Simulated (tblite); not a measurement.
# Run report: GeAsH5, geometry relaxation

System: GeAsH5, SMILES [GeH3][AsH2].
Method: GFN2-xTB geometry optimisation, gas phase (tblite 0.8.0).

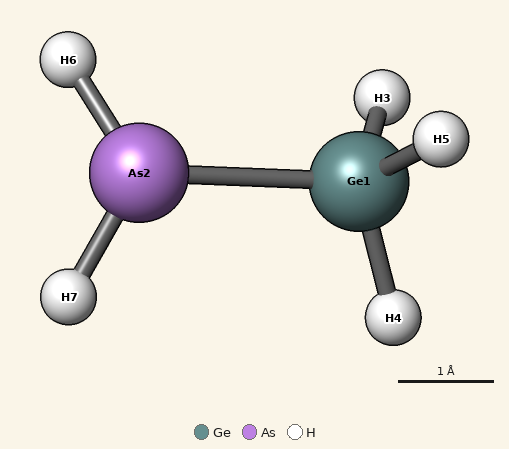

Fig. 1: The starting structure (ball-and-stick view, seen at a tilt; atoms are numbered from 1 in the order of the input). Sticks mark near contacts. Bond lengths as drawn: As–Ge 2.41 Å, As–H 1.49 to 1.50 Å and Ge–H 1.47 to 1.54 Å.

Input file
```
{"job": {"kind": "relax", "xc": "GFN2-xTB", "basis": "xTB"}, "charge": 0, "multiplicity": 1}
Ge    -1.173012     0.612897     1.009005
As     1.118034     0.996619     0.383707
H     -1.357273     0.844846     2.453145
H     -1.551927    -0.814758     0.657346
H     -2.067999     1.569375     0.206848
H      1.908163     1.817774     1.337788
H      1.834027    -0.170980    -0.237042
```

The first line tells a small driver script what to run in tblite; the rest is the geometry in Å.

Launch command:
```bash
OMP_NUM_THREADS=1 python <driver script> task.json out
```

Output
```
step      E/eV     max force
  0    -184.62529    3.366
  1    -184.85619    3.050
  2    -185.39382    1.850
  3    -185.64255    1.234
  4    -185.71161    1.199
  5    -185.87502    0.944
  6    -185.92905    0.432
  7    -185.93801    0.339
  8    -185.95036    0.313
  9    -185.95901    0.273
 10    -185.96762    0.404
 11    -185.97681    0.389
 12    -185.98671    0.358
 13    -185.99556    0.331
 14    -186.00489    0.312
 15    -186.01357    0.329
 16    -186.01819    0.217
 17    -186.02001    0.108
 18    -186.02081    0.116
 19    -186.02155    0.112
 20    -186.02255    0.110
 21    -186.02348    0.113
 22    -186.02400    0.070
 23    -186.02417    0.029
 24    -186.02423    0.027
 25    -186.02428    0.022
 26    -186.02436    0.036
 27    -186.02444    0.037
 28    -186.02451    0.020
 29    -186.02453    0.011
 30    -186.02454    0.011
 31    -186.02455    0.011
 32    -186.02457    0.018
 33    -186.02461    0.025
 34    -186.02467    0.030
 35    -186.02473    0.026
 36    -186.02479    0.027
 37    -186.02485    0.028
 38    -186.02496    0.049
 39    -186.02523    0.090
 40    -186.02583    0.163
 41    -186.02671    0.241
 42    -186.02866    0.255
 43    -186.03394    0.157
 44    -186.03726    0.160
 45    -186.02133    0.704
 46    -186.04032    0.300
 47    -186.04111    0.041
 48    -186.04242    0.066
 49    -186.04292    0.200
 50    -186.04368    0.090
 51    -186.04432    0.040
 52    -186.04513    0.036
 53    -186.04530    0.034
 54    -186.04545    0.032
 55    -186.04554    0.028
 56    -186.04563    0.031
 57    -186.04572    0.035
 58    -186.04590    0.037
 59    -186.04609    0.032
 60    -186.04628    0.026
 61    -186.04637    0.020
 62    -186.04639    0.017
 63    -186.04642    0.010
 64    -186.04643    0.014
 65    -186.04645    0.017
 66    -186.04647    0.018
 67    -186.04649    0.016
 68    -186.04651    0.010
 69    -186.04652    0.004
```

Trajectory as extended XYZ (Å, eV, eV/Å), 36 frames, from step=0 to step=69
```
7
Properties=species:S:1:pos:R:3:forces:R:3 step=0 energy=-184.62529
Ge   -1.1730    0.6129    1.0090    1.1170  -0.4120  -0.3430
As    1.1180    0.9966    0.3837   -1.2350   1.8190  -2.5500
H    -1.3573    0.8448    2.4531   -0.4070   0.0600   0.4960
H    -1.5519   -0.8148    0.6573   -0.1740   0.2230   0.0930
H    -2.0680    1.5694    0.2068    0.3200  -0.3190   0.2880
H     1.9082    1.8178    1.3378    0.2360  -1.0440   0.7490
H     1.8340   -0.1710   -0.2370    0.1420  -0.3260   1.2660
7
Properties=species:S:1:pos:R:3:forces:R:3 step=2 energy=-185.39382
Ge   -1.1134    0.5928    0.9985    0.2840   0.0780   0.2600
As    1.0608    1.1091    0.2313    0.4750   1.1260  -1.3880
H    -1.3801    0.8464    2.4745   -0.1310  -0.0960  -0.1660
H    -1.5629   -0.8039    0.6626   -0.1280   0.0130   0.0620
H    -2.0477    1.5487    0.2250    0.2810  -0.3500   0.2870
H     1.9152    1.7500    1.3774   -0.4280  -1.0310  -0.0630
H     1.8380   -0.1873   -0.1585   -0.3530   0.2590   1.0080
7
Properties=species:S:1:pos:R:3:forces:R:3 step=4 energy=-185.71161
Ge   -1.0601    0.5842    0.9993   -0.0040   0.3120   0.1910
As    1.0457    1.2227    0.0805    1.1050  -0.1350   0.2450
H    -1.3996    0.8432    2.4816    0.1260  -0.1400  -0.4000
H    -1.5748   -0.7952    0.6692    0.0200   0.0110   0.0650
H    -2.0228    1.5195    0.2499    0.0970  -0.2400   0.2100
H     1.8990    1.6621    1.3953   -0.7240  -0.5950  -0.7470
H     1.8225   -0.1807   -0.0651   -0.6190   0.7870   0.4370
7
Properties=species:S:1:pos:R:3:forces:R:3 step=6 energy=-185.92905
Ge   -1.0182    0.6042    1.0051    0.2930  -0.0800  -0.2990
As    1.1275    1.2696    0.0202   -0.2180  -0.1570   0.3390
H    -1.3987    0.8294    2.4548    0.1930  -0.0390  -0.0630
H    -1.5772   -0.7844    0.6806    0.2390   0.2120   0.0920
H    -2.0016    1.4812    0.2842   -0.1900   0.1060  -0.0360
H     1.8233    1.5565    1.3350   -0.1750  -0.0510  -0.0900
H     1.7550   -0.1006    0.0308   -0.1440   0.0090   0.0560
7
Properties=species:S:1:pos:R:3:forces:R:3 step=8 energy=-185.95036
Ge   -1.0057    0.6037    0.9906    0.0150   0.1150  -0.0950
As    1.1209    1.2582    0.0425   -0.2660   0.0670  -0.1520
H    -1.3850    0.8261    2.4471    0.2150  -0.0360  -0.1200
H    -1.5625   -0.7735    0.6857    0.1780   0.0430   0.0210
H    -2.0122    1.4864    0.2828   -0.0370   0.0010   0.0230
H     1.8104    1.5534    1.3284   -0.0370  -0.0300   0.2270
H     1.7441   -0.0986    0.0337   -0.0680  -0.1600   0.0960
7
Properties=species:S:1:pos:R:3:forces:R:3 step=10 energy=-185.96762
Ge   -0.9872    0.6109    0.9703   -0.3210   0.2180   0.1130
As    1.1010    1.2610    0.0417    0.1040   0.0390  -0.2020
H    -1.3578    0.8199    2.4310    0.2310  -0.0030  -0.1110
H    -1.5365   -0.7590    0.6929    0.1160  -0.1350  -0.0650
H    -2.0225    1.4879    0.2862    0.0340  -0.0450   0.0350
H     1.7895    1.5369    1.3344   -0.0610   0.0300   0.2040
H     1.7236   -0.1018    0.0543   -0.1030  -0.1040   0.0280
7
Properties=species:S:1:pos:R:3:forces:R:3 step=12 energy=-185.98671
Ge   -0.9869    0.6338    0.9529   -0.2120   0.0020   0.0240
As    1.0898    1.2663    0.0278    0.3570  -0.0090   0.0230
H    -1.3092    0.8130    2.4065    0.1420   0.0760   0.1400
H    -1.4976   -0.7516    0.6964    0.0680  -0.1450  -0.1060
H    -2.0333    1.4865    0.2931   -0.1180   0.0550  -0.0400
H     1.7576    1.5180    1.3524   -0.1210   0.0790   0.0110
H     1.6896   -0.1101    0.0818   -0.1170  -0.0580  -0.0520
7
Properties=species:S:1:pos:R:3:forces:R:3 step=14 energy=-186.00489
Ge   -1.0057    0.6567    0.9356    0.1890  -0.1930  -0.1190
As    1.0988    1.2618    0.0268    0.2070   0.0570   0.0710
H    -1.2484    0.8128    2.3938    0.0200   0.1150   0.2890
H    -1.4526   -0.7561    0.6907   -0.0020  -0.0500  -0.1000
H    -2.0565    1.4930    0.2936   -0.2590   0.1130  -0.0740
H     1.7227    1.5165    1.3755   -0.0910   0.0340  -0.0520
H     1.6518   -0.1289    0.0947   -0.0630  -0.0760  -0.0140
7
Properties=species:S:1:pos:R:3:forces:R:3 step=16 energy=-186.01819
Ge   -1.0105    0.6666    0.9160    0.2060  -0.0510  -0.0420
As    1.1196    1.2625    0.0277   -0.0180   0.0310  -0.0090
H    -1.1960    0.8194    2.3979   -0.0220   0.0820   0.0640
H    -1.4158   -0.7633    0.6795   -0.0550   0.0070  -0.0820
H    -2.0902    1.5033    0.2912   -0.1170  -0.0270   0.0320
H     1.6874    1.5156    1.3921    0.0030   0.0070   0.0210
H     1.6156   -0.1483    0.1064    0.0030  -0.0490   0.0170
7
Properties=species:S:1:pos:R:3:forces:R:3 step=18 energy=-186.02081
Ge   -1.0009    0.6636    0.9141    0.0080   0.0400   0.0110
As    1.1247    1.2661    0.0250   -0.0080  -0.0310  -0.0010
H    -1.1962    0.8249    2.4034    0.0090   0.0500  -0.0500
H    -1.4186   -0.7644    0.6737   -0.0280   0.0200  -0.0630
H    -2.0974    1.5015    0.2932   -0.0030  -0.0900   0.0740
H     1.6850    1.5145    1.3923    0.0170   0.0170   0.0280
H     1.6134   -0.1503    0.1090    0.0060  -0.0060   0.0020
7
Properties=species:S:1:pos:R:3:forces:R:3 step=20 energy=-186.02255
Ge   -0.9937    0.6643    0.9137   -0.1080  -0.0050   0.0240
As    1.1268    1.2655    0.0239    0.0390  -0.0280   0.0260
H    -1.1956    0.8332    2.4028    0.0270   0.0200  -0.0640
H    -1.4231   -0.7629    0.6640    0.0100   0.0560  -0.0280
H    -2.1030    1.4924    0.3011    0.0200  -0.0620   0.0530
H     1.6855    1.5160    1.3950    0.0060   0.0080  -0.0150
H     1.6131   -0.1527    0.1103    0.0050   0.0100   0.0020
7
Properties=species:S:1:pos:R:3:forces:R:3 step=22 energy=-186.02400
Ge   -0.9934    0.6676    0.9107   -0.0560  -0.0420  -0.0010
As    1.1309    1.2621    0.0255    0.0190   0.0100   0.0150
H    -1.1838    0.8426    2.3964    0.0130  -0.0030  -0.0110
H    -1.4196   -0.7579    0.6521    0.0140   0.0400   0.0020
H    -2.1123    1.4814    0.3119   -0.0170   0.0050   0.0050
H     1.6808    1.5177    1.4002    0.0090  -0.0090  -0.0280
H     1.6073   -0.1578    0.1140    0.0180  -0.0020   0.0180
7
Properties=species:S:1:pos:R:3:forces:R:3 step=24 energy=-186.02423
Ge   -0.9959    0.6674    0.9094    0.0000   0.0010  -0.0080
As    1.1319    1.2618    0.0265   -0.0070   0.0030  -0.0040
H    -1.1796    0.8433    2.3944    0.0030  -0.0050   0.0040
H    -1.4169   -0.7557    0.6508   -0.0050  -0.0040  -0.0030
H    -2.1151    1.4807    0.3134   -0.0250   0.0110   0.0000
H     1.6795    1.5173    1.4004    0.0150  -0.0070  -0.0080
H     1.6061   -0.1590    0.1158    0.0180   0.0000   0.0190
7
Properties=species:S:1:pos:R:3:forces:R:3 step=26 energy=-186.02436
Ge   -0.9973    0.6666    0.9088    0.0090   0.0350  -0.0050
As    1.1317    1.2621    0.0265   -0.0070  -0.0170  -0.0080
H    -1.1793    0.8430    2.3943    0.0020  -0.0070   0.0010
H    -1.4174   -0.7549    0.6502   -0.0120  -0.0250  -0.0060
H    -2.1177    1.4812    0.3140   -0.0110   0.0020   0.0050
H     1.6814    1.5166    1.3990    0.0110   0.0010   0.0030
H     1.6085   -0.1589    0.1180    0.0090   0.0110   0.0110
7
Properties=species:S:1:pos:R:3:forces:R:3 step=28 energy=-186.02451
Ge   -0.9987    0.6677    0.9077    0.0010   0.0200  -0.0020
As    1.1316    1.2613    0.0260    0.0050  -0.0190  -0.0060
H    -1.1782    0.8430    2.3939    0.0000  -0.0090  -0.0020
H    -1.4190   -0.7550    0.6480   -0.0070  -0.0100  -0.0020
H    -2.1227    1.4812    0.3160    0.0050  -0.0010   0.0060
H     1.6847    1.5159    1.3974   -0.0010   0.0110   0.0030
H     1.6123   -0.1583    0.1218   -0.0030   0.0080   0.0020
7
Properties=species:S:1:pos:R:3:forces:R:3 step=30 energy=-186.02454
Ge   -0.9989    0.6688    0.9071    0.0010  -0.0050  -0.0020
As    1.1319    1.2604    0.0257    0.0040  -0.0020  -0.0030
H    -1.1772    0.8426    2.3936   -0.0010  -0.0080  -0.0010
H    -1.4190   -0.7553    0.6473   -0.0020   0.0070   0.0010
H    -2.1239    1.4812    0.3167    0.0020   0.0030   0.0030
H     1.6847    1.5163    1.3975   -0.0030   0.0100  -0.0020
H     1.6124   -0.1582    0.1229   -0.0010  -0.0050   0.0040
7
Properties=species:S:1:pos:R:3:forces:R:3 step=32 energy=-186.02457
Ge   -0.9989    0.6695    0.9064    0.0050  -0.0140   0.0000
As    1.1327    1.2592    0.0250   -0.0030   0.0130   0.0000
H    -1.1764    0.8410    2.3932    0.0000  -0.0050   0.0010
H    -1.4192   -0.7550    0.6471   -0.0020   0.0100  -0.0020
H    -2.1242    1.4818    0.3174    0.0000   0.0060   0.0010
H     1.6840    1.5178    1.3974   -0.0040   0.0070  -0.0080
H     1.6119   -0.1586    0.1241    0.0040  -0.0160   0.0070
7
Properties=species:S:1:pos:R:3:forces:R:3 step=34 energy=-186.02467
Ge   -0.9986    0.6702    0.9045    0.0070  -0.0130   0.0070
As    1.1350    1.2563    0.0226   -0.0160   0.0240   0.0080
H    -1.1750    0.8350    2.3921    0.0040   0.0030   0.0030
H    -1.4216   -0.7530    0.6458   -0.0020   0.0000  -0.0120
H    -2.1256    1.4840    0.3208    0.0040   0.0070  -0.0010
H     1.6831    1.5239    1.3952   -0.0060   0.0010  -0.0170
H     1.6127   -0.1607    0.1297    0.0080  -0.0230   0.0120
7
Properties=species:S:1:pos:R:3:forces:R:3 step=36 energy=-186.02479
Ge   -0.9981    0.6700    0.9028   -0.0020   0.0000   0.0120
As    1.1367    1.2536    0.0198   -0.0180  -0.0020   0.0060
H    -1.1741    0.8277    2.3913    0.0100   0.0090   0.0080
H    -1.4262   -0.7504    0.6428    0.0000  -0.0140  -0.0220
H    -2.1272    1.4870    0.3255    0.0170   0.0050  -0.0010
H     1.6830    1.5320    1.3907   -0.0070   0.0000  -0.0130
H     1.6159   -0.1641    0.1379    0.0000   0.0020   0.0120
7
Properties=species:S:1:pos:R:3:forces:R:3 step=38 energy=-186.02496
Ge   -0.9977    0.6691    0.9023   -0.0150   0.0000   0.0070
As    1.1366    1.2503    0.0171   -0.0090  -0.0470  -0.0100
H    -1.1724    0.8202    2.3913    0.0120   0.0100   0.0140
H    -1.4318   -0.7487    0.6368    0.0050  -0.0130  -0.0240
H    -2.1269    1.4912    0.3308    0.0250   0.0040   0.0000
H     1.6824    1.5419    1.3840   -0.0040   0.0030   0.0050
H     1.6199   -0.1683    0.1484   -0.0140   0.0420   0.0080
7
Properties=species:S:1:pos:R:3:forces:R:3 step=40 energy=-186.02583
Ge   -0.9969    0.6653    0.8999   -0.0440  -0.0320  -0.0120
As    1.1352    1.2285    0.0017    0.0240  -0.1570  -0.0350
H    -1.1578    0.7821    2.3925    0.0130   0.0100   0.0320
H    -1.4559   -0.7413    0.6034    0.0220   0.0210  -0.0180
H    -2.1214    1.5143    0.3572    0.0360   0.0050   0.0030
H     1.6733    1.5928    1.3520   -0.0020   0.0040   0.0330
H     1.6334   -0.1860    0.2042   -0.0480   0.1490  -0.0030
7
Properties=species:S:1:pos:R:3:forces:R:3 step=42 energy=-186.02866
Ge   -0.9960    0.6546    0.8989   -0.0690  -0.0720  -0.0510
As    1.1292    1.1814   -0.0252    0.0870  -0.2340  -0.0110
H    -1.1291    0.7135    2.3967    0.0040  -0.0040   0.0380
H    -1.4965   -0.7278    0.5394    0.0370   0.0810   0.0130
H    -2.0990    1.5588    0.4036    0.0270   0.0000   0.0150
H     1.6499    1.6832    1.2890   -0.0120  -0.0140   0.0190
H     1.6516   -0.2079    0.3085   -0.0730   0.2430  -0.0240
7
Properties=species:S:1:pos:R:3:forces:R:3 step=44 energy=-186.03726
Ge   -0.9959    0.6360    0.8945   -0.0190  -0.0380  -0.0490
As    1.1243    1.0968   -0.0639    0.0990  -0.0580   0.1120
H    -1.0824    0.6094    2.3996   -0.0180  -0.0170  -0.0200
H    -1.5474   -0.7004    0.4498   -0.0010   0.0790   0.0450
H    -2.0549    1.6242    0.4725   -0.0070  -0.0190   0.0300
H     1.6025    1.7975    1.1857   -0.0420  -0.0650  -0.0940
H     1.6638   -0.2078    0.4727   -0.0110   0.1190  -0.0240
7
Properties=species:S:1:pos:R:3:forces:R:3 step=46 energy=-186.04032
Ge   -0.9936    0.6221    0.8838    0.0190   0.0570   0.0150
As    1.1337    1.0208   -0.0978    0.0660   0.0480   0.2890
H    -1.0559    0.5127    2.3908    0.0000   0.0010  -0.0790
H    -1.6002   -0.6630    0.3864   -0.0450  -0.0130   0.0100
H    -2.0254    1.6702    0.5413    0.0180  -0.0340   0.0200
H     1.5693    1.8728    1.0811   -0.0760  -0.0720  -0.1860
H     1.6821   -0.1798    0.6254    0.0170   0.0130  -0.0690
7
Properties=species:S:1:pos:R:3:forces:R:3 step=48 energy=-186.04242
Ge   -0.9933    0.6264    0.8877   -0.0030   0.0230  -0.0050
As    1.1328    1.0468   -0.0814    0.0180   0.0270   0.0580
H    -1.0726    0.5448    2.3914    0.0060  -0.0060  -0.0150
H    -1.5884   -0.6730    0.4112   -0.0180  -0.0040   0.0050
H    -2.0361    1.6515    0.5196    0.0060  -0.0020   0.0090
H     1.5853    1.8457    1.1118   -0.0410  -0.0080  -0.0470
H     1.6823   -0.1864    0.5706    0.0310  -0.0290  -0.0050
7
Properties=species:S:1:pos:R:3:forces:R:3 step=50 energy=-186.04368
Ge   -0.9925    0.6210    0.8845   -0.0030   0.0360   0.0100
As    1.1360    1.0187   -0.0890    0.0240   0.0150   0.0860
H    -1.0629    0.5080    2.3877    0.0070   0.0000  -0.0290
H    -1.6095   -0.6591    0.3868   -0.0250  -0.0140   0.0010
H    -2.0227    1.6696    0.5451    0.0160  -0.0100   0.0080
H     1.5709    1.8774    1.0702   -0.0440  -0.0220  -0.0550
H     1.6907   -0.1798    0.6254    0.0250  -0.0040  -0.0210
7
Properties=species:S:1:pos:R:3:forces:R:3 step=52 energy=-186.04513
Ge   -0.9915    0.6130    0.8833   -0.0080   0.0010  -0.0030
As    1.1407    0.9803   -0.0916    0.0130  -0.0160   0.0140
H    -1.0567    0.4578    2.3815    0.0070   0.0050  -0.0060
H    -1.6441   -0.6396    0.3563   -0.0090   0.0050   0.0050
H    -1.9982    1.6928    0.5793    0.0080   0.0030   0.0010
H     1.5516    1.9193    1.0076   -0.0300  -0.0200   0.0010
H     1.7082   -0.1678    0.6944    0.0190   0.0230  -0.0130
7
Properties=species:S:1:pos:R:3:forces:R:3 step=54 energy=-186.04545
Ge   -0.9914    0.6086    0.8825    0.0040  -0.0150  -0.0080
As    1.1431    0.9590   -0.0932   -0.0020  -0.0130  -0.0210
H    -1.0529    0.4325    2.3779    0.0060   0.0080   0.0040
H    -1.6612   -0.6290    0.3419   -0.0100   0.0070   0.0040
H    -1.9835    1.7050    0.5962   -0.0010   0.0100  -0.0020
H     1.5387    1.9364    0.9748   -0.0210  -0.0050   0.0240
H     1.7172   -0.1567    0.7307    0.0250   0.0070  -0.0010
7
Properties=species:S:1:pos:R:3:forces:R:3 step=56 energy=-186.04563
Ge   -0.9908    0.6037    0.8818    0.0040  -0.0090  -0.0100
As    1.1450    0.9407   -0.0960   -0.0070   0.0020  -0.0190
H    -1.0505    0.4133    2.3755    0.0060   0.0080   0.0040
H    -1.6763   -0.6202    0.3307   -0.0130   0.0020   0.0030
H    -1.9705    1.7151    0.6098    0.0010   0.0060  -0.0030
H     1.5267    1.9478    0.9489   -0.0180   0.0050   0.0200
H     1.7264   -0.1446    0.7601    0.0270  -0.0140   0.0040
7
Properties=species:S:1:pos:R:3:forces:R:3 step=58 energy=-186.04590
Ge   -0.9897    0.5974    0.8816   -0.0040   0.0130  -0.0040
As    1.1463    0.9276   -0.0981   -0.0080   0.0150  -0.0140
H    -1.0508    0.4028    2.3750    0.0100   0.0020   0.0000
H    -1.6912   -0.6134    0.3243   -0.0160  -0.0100   0.0020
H    -1.9577    1.7224    0.6181    0.0090  -0.0020  -0.0040
H     1.5140    1.9543    0.9330   -0.0130   0.0090   0.0120
H     1.7391   -0.1353    0.7769    0.0230  -0.0280   0.0080
7
Properties=species:S:1:pos:R:3:forces:R:3 step=60 energy=-186.04628
Ge   -0.9891    0.5943    0.8818   -0.0010   0.0220   0.0110
As    1.1456    0.9334   -0.0979   -0.0050   0.0050  -0.0080
H    -1.0531    0.4138    2.3777    0.0130  -0.0040  -0.0140
H    -1.6953   -0.6161    0.3316   -0.0160  -0.0210   0.0000
H    -1.9528    1.7212    0.6107    0.0040  -0.0010  -0.0060
H     1.5053    1.9486    0.9469    0.0010   0.0080   0.0100
H     1.7494   -0.1394    0.7601    0.0030  -0.0100   0.0060
7
Properties=species:S:1:pos:R:3:forces:R:3 step=62 energy=-186.04639
Ge   -0.9898    0.5981    0.8817    0.0020   0.0010   0.0070
As    1.1441    0.9460   -0.0966    0.0020  -0.0030   0.0040
H    -1.0526    0.4276    2.3788    0.0100  -0.0010  -0.0130
H    -1.6862   -0.6232    0.3408   -0.0120  -0.0090   0.0020
H    -1.9605    1.7156    0.6000   -0.0010   0.0030  -0.0040
H     1.5095    1.9398    0.9674    0.0040   0.0000   0.0040
H     1.7455   -0.1482    0.7387   -0.0060   0.0100  -0.0010
7
Properties=species:S:1:pos:R:3:forces:R:3 step=64 energy=-186.04643
Ge   -0.9901    0.5996    0.8810    0.0000  -0.0120  -0.0070
As    1.1443    0.9464   -0.0965    0.0010   0.0040   0.0040
H    -1.0500    0.4277    2.3773    0.0060   0.0020  -0.0010
H    -1.6853   -0.6242    0.3420   -0.0080   0.0010   0.0030
H    -1.9624    1.7159    0.5991    0.0020  -0.0010  -0.0010
H     1.5092    1.9386    0.9693    0.0050   0.0020   0.0020
H     1.7443   -0.1481    0.7386   -0.0050   0.0040   0.0010
7
Properties=species:S:1:pos:R:3:forces:R:3 step=66 energy=-186.04647
Ge   -0.9900    0.5984    0.8797   -0.0050  -0.0050  -0.0160
As    1.1451    0.9451   -0.0967   -0.0010   0.0090   0.0030
H    -1.0468    0.4266    2.3754    0.0040   0.0010   0.0090
H    -1.6891   -0.6240    0.3425   -0.0050   0.0020   0.0020
H    -1.9609    1.7171    0.5996    0.0070  -0.0070   0.0010
H     1.5061    1.9389    0.9692    0.0050   0.0020  -0.0020
H     1.7455   -0.1464    0.7410   -0.0040  -0.0030   0.0030
7
Properties=species:S:1:pos:R:3:forces:R:3 step=68 energy=-186.04651
Ge   -0.9899    0.5965    0.8777   -0.0040   0.0060  -0.0080
As    1.1459    0.9461   -0.0963   -0.0010   0.0040   0.0010
H    -1.0431    0.4268    2.3739    0.0010  -0.0010   0.0070
H    -1.6931   -0.6244    0.3432   -0.0010  -0.0010  -0.0010
H    -1.9596    1.7169    0.5996    0.0050  -0.0060   0.0000
H     1.5051    1.9396    0.9707    0.0010   0.0000  -0.0020
H     1.7446   -0.1458    0.7422   -0.0010  -0.0030   0.0010
7
Properties=species:S:1:pos:R:3:forces:R:3 step=69 energy=-186.04652
Ge   -0.9900    0.5965    0.8774   -0.0010   0.0040  -0.0010
As    1.1459    0.9467   -0.0962    0.0000   0.0010   0.0000
H    -1.0428    0.4271    2.3740    0.0000  -0.0010   0.0030
H    -1.6930   -0.6246    0.3432    0.0000   0.0000  -0.0010
H    -1.9596    1.7164    0.5994    0.0020  -0.0030   0.0000
H     1.5058    1.9397    0.9710    0.0000   0.0000  -0.0010
H     1.7437   -0.1461    0.7419    0.0000  -0.0010   0.0000
```

Key numbers

```json
{"quantity": "outcome", "value": "converged"}
{"quantity": "total energy", "value": "−186.0465 eV"}
{"quantity": "hardware", "value": "1 CPU thread, shared host"}
{"quantity": "wall time", "value": "0.58 s"}
{"quantity": "peak memory", "value": "0.18 GiB"}
```

Hardware: one thread of Arm Neoverse V1. The machine was shared with other jobs.
